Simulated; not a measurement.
# Geometry relaxation, with input and output: SiH₅OF

The run: geometry relaxation of SiH₅OF. Method and program: RKS PBE-D4/def2-TZVP.

It belongs to a series of runs on one base structure; here: end point B relaxed. Figures and captions count atoms from 1; the log counts them from 0 in places.

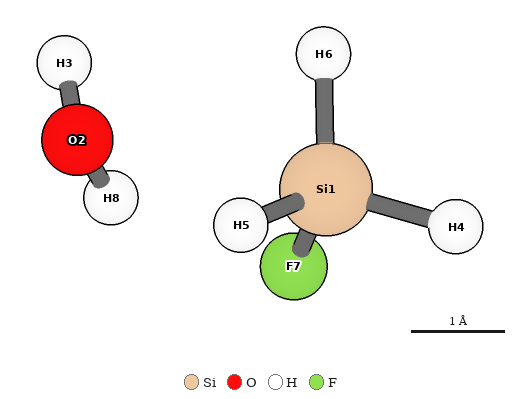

Figure 1. The starting structure (ball-and-stick view, seen at a tilt; atoms are numbered from 1 in the order of the input).

## Input
```yaml
crystal:
  periodic: [false, false, false]
  atoms:
    - { symbol: Si, position_ang: [0.389583, -0.214663, -0.414622] }
    - { symbol: O, position_ang: [-0.524698, -0.139995, 2.318521] }
    - { symbol: H, position_ang: [-1.214849, -0.778797, 2.568274] }
    - { symbol: H, position_ang: [1.011494, -0.318885, -1.771992] }
    - { symbol: H, position_ang: [0.252802, 1.217175, -0.039114] }
    - { symbol: H, position_ang: [-0.913797, -0.936937, -0.42049] }
    - { symbol: F, position_ang: [1.4221, -0.957927, 0.574808] }
    - { symbol: H, position_ang: [0.318265, -0.655572, 2.361515] }
basis:
  gaussian: { orbitals: def2-TZVP }
hamiltonian:
  xc: pbe
  dispersion: d4
relax:
  f_tol: 0.03
  max_steps: 50
```

Launched with:
```bash
dft run input.yaml --threads 4 --pin off --max-ram 5120MiB --backend cpu --events-out ev --progress --plain --runs-dir out
```

## The program's output
```
The last accepted step is kept in [file] (removed where the run ends without a failure and the disk answers)
Engine: dft, aarch64-unknown-linux-gnu
Functional definition: PBE
  parameter kappa = 0.804
  parameter beta = 0.06672455060314922
  exchange = pbe_x(kappa = kappa, mu = beta*pi^2/3)
  correlation = pbe_c(beta = beta)
779 factors; their error is unknown
mean field evaluation 1: about -12711.0133 eV, gradient 6.5e1 eV
mean field evaluation 2: about -12684.4411 eV, gradient 1.3e2 eV
mean field evaluation 4: about -12717.6344 eV, gradient 7.6e0 eV
mean field evaluation 8: about -12717.7008 eV, gradient 2.9e-1 eV
mean field -12717.70084226 eV, -467.3668855857 hartree, gradient 6.4e-5 eV, S^2 0.000000; 0 other end points of the search recorded, 0 dependent functions left out
the calculation of the forces begins
reference -12717.70087986 eV, -467.3668869675 hartree; 18, 18 occupied and 111, 111 virtual orbitals, 779 factors
relax step   1: F+E_penalty+E_count = -12717.79457516 eV  Δ(F+E_penalty+E_count) = +0.000e0 eV  max|allowed force component| = 6.032e-1 eV/Å  Δτ_max = 0.0000 Å  (25 SCF iters, accepted)
these checks for a lower state are left out or cut short: starts, cluster_reference, orbital_swaps, neighbouring_geometries, increment
779 factors; their error is unknown
mean field evaluation 16: about -12717.6478 eV, gradient 5.5e0 eV
mean field -12717.71678618 eV, -467.3674715141 hartree, gradient 1.6e-5 eV, S^2 0.000000; 0 other end points of the search recorded, 0 dependent functions left out
the calculation of the forces begins
reference -12717.71682392 eV, -467.3674729009 hartree; 18, 18 occupied and 111, 111 virtual orbitals, 779 factors
relax step   2: F+E_penalty+E_count = -12717.80808027 eV  Δ(F+E_penalty+E_count) = -1.351e-2 eV  max|allowed force component| = 4.918e-1 eV/Å  Δτ_max = 0.1265 Å  (28 SCF iters, accepted)
these checks for a lower state are left out or cut short: starts, cluster_reference, orbital_swaps, neighbouring_geometries, increment
779 factors; their error is unknown
mean field -12717.72092644 eV, -467.3676236659 hartree, gradient 1.4e-5 eV, S^2 0.000000; 0 other end points of the search recorded, 0 dependent functions left out
the calculation of the forces begins
reference -12717.72096439 eV, -467.3676250603 hartree; 18, 18 occupied and 111, 111 virtual orbitals, 779 factors
relax step   3: F+E_penalty+E_count = -12717.81172045 eV  Δ(F+E_penalty+E_count) = -3.640e-3 eV  max|allowed force component| = 4.406e-1 eV/Å  Δτ_max = 0.0806 Å  (28 SCF iters, accepted)
these checks for a lower state are left out or cut short: starts, cluster_reference, orbital_swaps, neighbouring_geometries, increment
779 factors; their error is unknown
mean field evaluation 32: about -12717.7220 eV, gradient 2.8e-1 eV
mean field -12717.72211254 eV, -467.3676672543 hartree, gradient 1.4e-5 eV, S^2 0.000000; 0 other end points of the search recorded, 0 dependent functions left out
the calculation of the forces begins
reference -12717.72215044 eV, -467.3676686470 hartree; 18, 18 occupied and 111, 111 virtual orbitals, 779 factors
relax step   4: F+E_penalty+E_count = -12717.81325364 eV  Δ(F+E_penalty+E_count) = -1.533e-3 eV  max|allowed force component| = 3.642e-1 eV/Å  Δτ_max = 0.0157 Å  (30 SCF iters, accepted)
these checks for a lower state are left out or cut short: starts, cluster_reference, orbital_swaps, neighbouring_geometries, increment
779 factors; their error is unknown
mean field -12717.72444705 eV, -467.3677530458 hartree, gradient 1.4e-5 eV, S^2 0.000000; 0 other end points of the search recorded, 0 dependent functions left out
the calculation of the forces begins
reference -12717.72448494 eV, -467.3677544383 hartree; 18, 18 occupied and 111, 111 virtual orbitals, 779 factors
relax step   5: F+E_penalty+E_count = -12717.81471177 eV  Δ(F+E_penalty+E_count) = -1.458e-3 eV  max|allowed force component| = 2.078e-1 eV/Å  Δτ_max = 0.0461 Å  (28 SCF iters, accepted)
these checks for a lower state are left out or cut short: starts, cluster_reference, orbital_swaps, neighbouring_geometries, increment
779 factors; their error is unknown
mean field -12717.72548943 eV, -467.3677913525 hartree, gradient 1.4e-5 eV, S^2 0.000000; 0 other end points of the search recorded, 0 dependent functions left out
the calculation of the forces begins
reference -12717.72552730 eV, -467.3677927443 hartree; 18, 18 occupied and 111, 111 virtual orbitals, 779 factors
relax step   6: F+E_penalty+E_count = -12717.81605945 eV  Δ(F+E_penalty+E_count) = -1.348e-3 eV  max|allowed force component| = 1.086e-2 eV/Å  Δτ_max = 0.0212 Å  (29 SCF iters, accepted)
779 factors; their error is unknown
mean field evaluation 64: about -12717.7254 eV, gradient 2.8e-1 eV
```

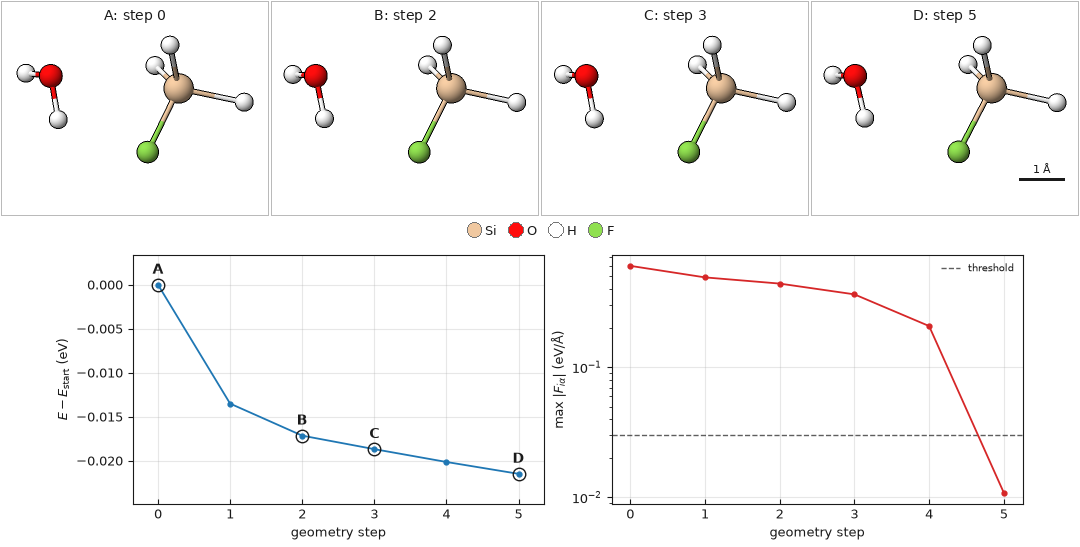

Figure 2. Frames of the relaxation (ball-and-stick view, seen at a tilt) above the curves, on which the letters mark them (the first geometry is step 0 here and step 1 in the log).

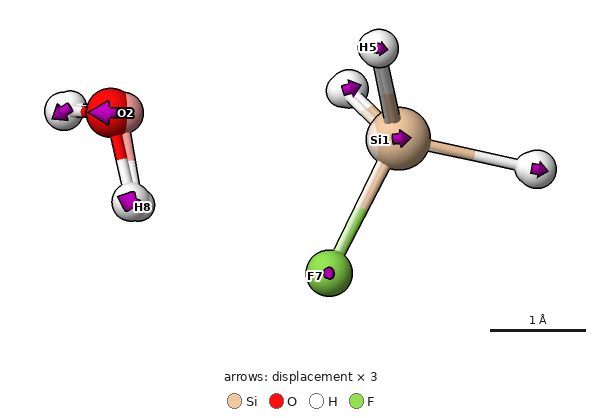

Figure 3. Start (faint) and end (solid) with the displacements as pink arrows, magnified 3 times (ball-and-stick view, seen at a tilt). The two geometries are laid on each other by the best rigid fit. The energy falls by 0.021 eV in 5 geometry steps. Largest force component: 0.6 eV/Å at the start, 0.011 eV/Å at the end. O2 moves most after the best rigid fit: 0.13 Å. By element the largest moves are O 0.13 Å, H 0.09 Å, Si 0.07 Å, F 0.03 Å. Among the contacts that change: Si1–F7 1.612 → 1.631 Å, O2–H8 0.989 → 0.974 Å. (Atoms are counted from 1 in the order of the input.)

```
mean field -12717.72548943 eV, -467.3677913525 hartree, gradient 6.7e-6 eV, S^2 0.000000; 1 other end points of the search recorded, 0 dependent functions left out
the calculation of the forces begins
reference -12717.72552730 eV, -467.3677927442 hartree; 18, 18 occupied and 111, 111 virtual orbitals, 779 factors
Total energy: -12717.81609732 eV, -467.3711211311 hartree
Atom 0 at     0.401020    -0.209860    -0.482291 Å, force     0.002192     0.003845    -0.006473 eV/Å
Atom 1 at    -0.555842    -0.142520     2.441824 Å, force    -0.003295     0.003911    -0.000795 eV/Å
Atom 2 at    -1.214520    -0.830634     2.632552 Å, force     0.010863    -0.002228    -0.003467 eV/Å
Atom 3 at     1.039050    -0.318095    -1.829672 Å, force    -0.005416    -0.000498     0.007036 eV/Å
Atom 4 at     0.273411     1.217327    -0.085221 Å, force    -0.000383    -0.004444    -0.001017 eV/Å
Atom 5 at    -0.910034    -0.916963    -0.489855 Å, force     0.001801     0.003409     0.002455 eV/Å
Atom 6 at     1.410890    -0.972739     0.547123 Å, force     0.002592    -0.002577     0.001835 eV/Å
Atom 7 at     0.296925    -0.612117     2.442440 Å, force    -0.008354    -0.001417     0.000426 eV/Å
Dipole moment:    -0.153478    -0.238815    -0.024523 e Å
```

## Trajectory as extended XYZ (Å, eV, eV/Å), 6 frames, from step=1 to step=6
```
8
Properties=species:S:1:pos:R:3:forces:R:3 step=1 energy=-12717.79457
Si    0.3896   -0.2147   -0.4146   -0.4196   0.3063  -0.4987
O    -0.5247   -0.1400    2.3185    0.5207  -0.3835   0.1206
H    -1.2148   -0.7788    2.5683    0.0470   0.0333  -0.0248
H     1.0115   -0.3189   -1.7720   -0.0071  -0.0029   0.0056
H     0.2528    1.2172   -0.0391    0.0034  -0.0046   0.0020
H    -0.9138   -0.9369   -0.4205    0.0139   0.0048  -0.0109
F     1.4221   -0.9579    0.5748    0.4449  -0.3109   0.3822
H     0.3183   -0.6556    2.3615   -0.6032   0.3577   0.0239
8
Properties=species:S:1:pos:R:3:forces:R:3 step=2 energy=-12717.80808
Si    0.3923   -0.2099   -0.4620   -0.1165   0.1623  -0.2727
O    -0.5121   -0.1332    2.4443   -0.2158  -0.4918   0.0586
H    -1.2295   -0.7961    2.5531    0.3801   0.3532  -0.0442
H     1.0264   -0.3232   -1.8125   -0.0164   0.0001   0.0138
H     0.2528    1.2227   -0.0911   -0.0152  -0.0060   0.0218
H    -0.9114   -0.9302   -0.4774   -0.0150  -0.0006   0.0446
F     1.4128   -0.9514    0.5546    0.1935  -0.1618   0.1907
H     0.3096   -0.6643    2.4679   -0.1947   0.1446  -0.0126
8
Properties=species:S:1:pos:R:3:forces:R:3 step=3 energy=-12717.81172
Si    0.4045   -0.2082   -0.4726   -0.1111   0.0516  -0.1973
O    -0.5498   -0.1396    2.4297   -0.2311  -0.4406   0.1057
H    -1.2284   -0.8215    2.6296    0.3475   0.3604  -0.1114
H     1.0295   -0.3206   -1.8267   -0.0069   0.0125   0.0115
H     0.2704    1.2218   -0.0893    0.0133  -0.0038   0.0265
H    -0.9053   -0.9186   -0.4770    0.0065   0.0030   0.0220
F     1.4265   -0.9674    0.5374    0.0885  -0.0622   0.1409
H     0.2936   -0.6314    2.4458   -0.1067   0.0791   0.0020
8
Properties=species:S:1:pos:R:3:forces:R:3 step=4 energy=-12717.81325
Si    0.4018   -0.2085   -0.4696   -0.1051   0.0489  -0.1480
O    -0.5461   -0.1420    2.4147   -0.1283  -0.3642   0.1010
H    -1.2238   -0.8193    2.6198    0.2599   0.2732  -0.0877
H     1.0287   -0.3206   -1.8227   -0.0029   0.0062   0.0112
H     0.2685    1.2214   -0.0858    0.0115  -0.0020   0.0177
H    -0.9082   -0.9184   -0.4737    0.0056   0.0024   0.0109
F     1.4212   -0.9668    0.5452    0.0943  -0.0600   0.1027
H     0.2989   -0.6314    2.4492   -0.1350   0.0954  -0.0080
8
Properties=species:S:1:pos:R:3:forces:R:3 step=5 energy=-12717.81471
Si    0.4025   -0.2127   -0.4899   -0.0903   0.0909  -0.0450
O    -0.5467   -0.1387    2.4606   -0.2078  -0.0674   0.0268
H    -1.2195   -0.8223    2.6383    0.1749   0.1201  -0.0360
H     1.0499   -0.3124   -1.8330   -0.0052  -0.0039   0.0033
H     0.2626    1.2117   -0.0839    0.0089  -0.0114  -0.0178
H    -0.9084   -0.9207   -0.5058    0.0052  -0.0045  -0.0040
F     1.4013   -0.9730    0.5448    0.0885  -0.0699   0.0697
H     0.2993   -0.6174    2.4457    0.0258  -0.0539   0.0030
8
Properties=species:S:1:pos:R:3:forces:R:3 step=6 energy=-12717.81606
Si    0.4010   -0.2099   -0.4823    0.0022   0.0038  -0.0065
O    -0.5558   -0.1425    2.4418   -0.0033   0.0039  -0.0008
H    -1.2145   -0.8306    2.6326    0.0109  -0.0022  -0.0035
H     1.0391   -0.3181   -1.8297   -0.0054  -0.0005   0.0070
H     0.2734    1.2173   -0.0852   -0.0004  -0.0044  -0.0010
H    -0.9100   -0.9170   -0.4899    0.0018   0.0034   0.0025
F     1.4109   -0.9727    0.5471    0.0026  -0.0026   0.0018
H     0.2969   -0.6121    2.4424   -0.0084  -0.0014   0.0004
```

## Results in brief

```csv
quantity,value
outcome,converged
total energy,−12717.8161 eV
mean-field energy,−12717.7255 eV
largest force (length of the vector) at the end,0.012 eV/Å
hardware,"4 threads of Arm Neoverse V1, 24 GiB of memory available, shared host"
wall time,5.4 s (CPU time 19 s)
peak memory,0.19 GiB
```
